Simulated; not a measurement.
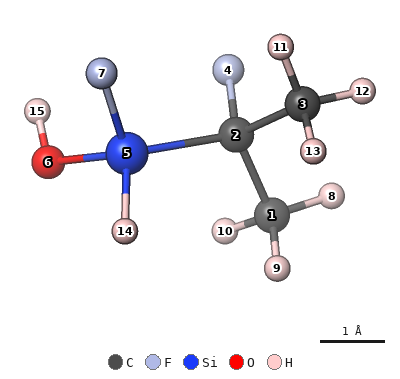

This is the input geometry for a relaxation of C3H8F2OSi. The picture is a ball-and-stick view, seen from a free direction.

The run prepares the start of a later molecular dynamics calculation, from a guessed geometry.

Theory: RKS B3LYP-D4/STO-3G.

The input:
```yaml
crystal:
  periodic: [false, false, false]
  atoms:
    - { symbol: C, position_ang: [-0.3862, -1.5951, -0.103] }
    - { symbol: C, position_ang: [-0.1748, -0.0676, -0.379] }
    - { symbol: C, position_ang: [0.9213, 0.0958, -1.4176] }
    - { symbol: F, position_ang: [-1.2374, 0.4499, -0.9603] }
    - { symbol: Si, position_ang: [0.1198, 0.93, 1.2017] }
    - { symbol: O, position_ang: [-1.2383, 1.08, 2.1725] }
    - { symbol: F, position_ang: [0.5581, 2.4352, 0.8154] }
    - { symbol: H, position_ang: [-0.6349, -2.0523, -1.0565] }
    - { symbol: H, position_ang: [0.433, -2.0277, 0.3853] }
    - { symbol: H, position_ang: [-1.297, -1.6855, 0.5685] }
    - { symbol: H, position_ang: [1.0828, 1.147, -1.6559] }
    - { symbol: H, position_ang: [0.7266, -0.4284, -2.3134] }
    - { symbol: H, position_ang: [1.8591, -0.2656, -1.0442] }
    - { symbol: H, position_ang: [1.1924, 0.3481, 2.0301] }
    - { symbol: H, position_ang: [-1.9465, 1.5855, 1.7857] }
basis:
  gaussian: { orbitals: STO-3G }
hamiltonian:
  xc: b3lyp
  dispersion: d4
relax:
  f_tol: 0.02
  max_steps: 40
```

Command:
```bash
dft run input.yaml --threads 1 --pin off --max-ram 2048MiB --backend cpu --events-out ev --progress --plain --runs-dir out
```

### Where does the relaxation end?

Over 21 accepted moves (22 points after the start) the energy falls by 1.120 eV. The largest force component goes from 5.9 to 0.011 eV/Å. The line search rejected the trial step at point 19 of the run, counted from 0. The forces were under the threshold at step 5 (counted from 0), but the run went on from there. The largest move after the best rigid fit is that of H15, 1.10 Å. Largest moves by element: H 1.10 Å, F 0.98 Å, O 0.81 Å, C 0.26 Å, Si 0.21 Å. Some distances before and after: C2–F4 1.317 → 1.449 Å, O6–H15 0.952 → 1.043 Å, C1–H9 1.047 → 1.101 Å, C2–Si5 1.892 → 1.942 Å. Among the angles between lasting bonds that change: Si5–O6–H15 114.5° → 97.6°, C2–Si5–O6 113.9° → 98.6°, O6–Si5–H14 107.4° → 114.1°. Among other motions, groups turn about Si5–O6 by about 60°, C2–Si5 by about 45°.

The structure at the end:

```xyz
15

C    -0.2699   -1.6341   -0.0200
C    -0.1979   -0.0819   -0.2267
C     0.7331    0.2691   -1.4383
F    -1.5328    0.3899   -0.5337
Si    0.2120    0.9128    1.3903
O    -1.2937    1.6637    1.6135
F     1.3951    2.0114    1.1132
H    -0.6020   -2.1379   -0.9416
H     0.7244   -2.0222    0.2494
H    -0.9724   -1.8887    0.7890
H     0.7782    1.3581   -1.5954
H     0.3684   -0.2054   -2.3631
H     1.7537   -0.0931   -1.2405
H     0.6260    0.0720    2.5017
H    -1.7443    1.3354    0.7314
```

The end point in the same view:

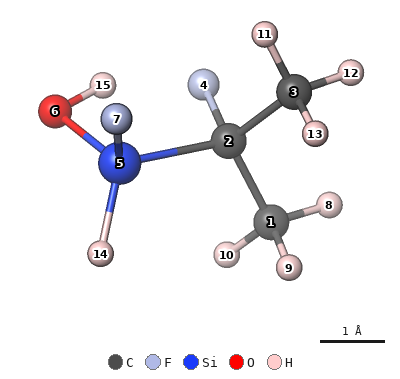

Limits of the set-up: STO-3G is a minimal basis, so the numbers are rough.

Timing: the B3LYP-D4/STO-3G relaxation behind this (15 atoms in its input) took 1.8 min of wall time on one thread of Arm Neoverse V1, with a peak memory of 0.16 GiB. The host was shared, so the time is rough. The program was a development build.
